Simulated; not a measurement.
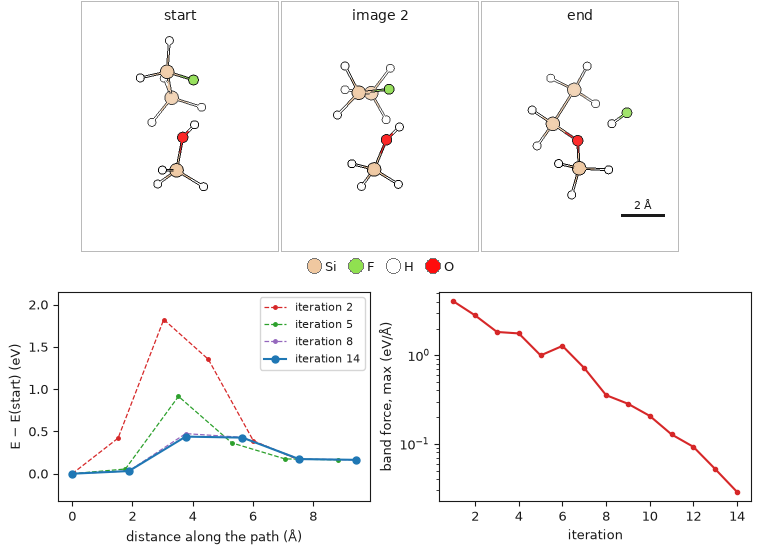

A nudged-elastic-band calculation for Si$_{3}$H$_{9}$OF. Images are numbered from 0 (start) to 5 (end). The plot follows the band through its iterations. The picture is a ball-and-stick view, seen from a free direction.

All numbers below come from RHF/def2-SVP. Set-up: 4 movable images; no climbing image; force threshold 0.05 eV/Å; iteration limit 60; starting path through a guess of the saddle point.

Question: Judge this run.

Answer: The run is converged, with reservations. The band converged in 14 iterations. The largest component of the band force went from 4.1 to 0.029 eV/Å. No image climbed, so unless symmetry puts the highest image on the saddle point, the true maximum along this path can be higher. The first iteration put the highest image at 2.71 eV. Forward barrier 0.44 eV, backward barrier 0.27 eV, with image 2 at the top; the reaction energy is +0.16 eV.

Timing: the run behind this (14 atoms in its input) took 2 min (wall time) on 2 threads of Arm Neoverse V1, with a peak memory of 0.31 GiB. The host was shared with other jobs. The program was a development build.
